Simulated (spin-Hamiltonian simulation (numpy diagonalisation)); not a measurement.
# Simulated EPR of a silicon-centred radical

This powder spectrum is simulated, not measured: a spin Hamiltonian for a silicon-centred radical with chosen parameters was diagonalised for many field directions at 9.8 GHz.

| parameter | value |
| --- | --- |
| electron spin S | 1/2 |
| g along x, y, z | 2.0066, 2.0066, 2.0019 |
| A(²⁹Si) along x, y, z (MHz) | −194, −194, −393 |
| isotopes | natural (4.7 % ²⁹Si) |
| microwave frequency (GHz) | 9.8 |
| line width, peak to peak (mT) | 3 |

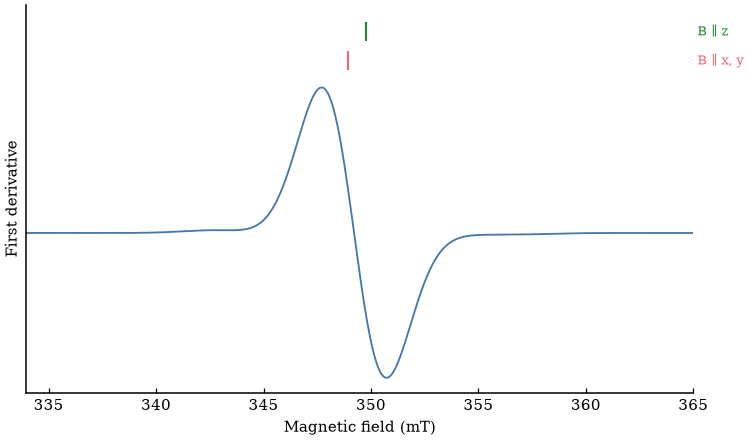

The marks above the curve show where single crystallites absorb with the field along the named axis, hyperfine splitting left out. The anisotropy of g shifts the field by 0.82 mT at most, less than the line width of 3 mT, so it isn't resolved. Only 4.7 % of Si atoms are ²⁹Si, so its hyperfine splitting of 6.9 to 14 mT shows in weak satellites beside a strong signal from atoms without a nuclear spin.
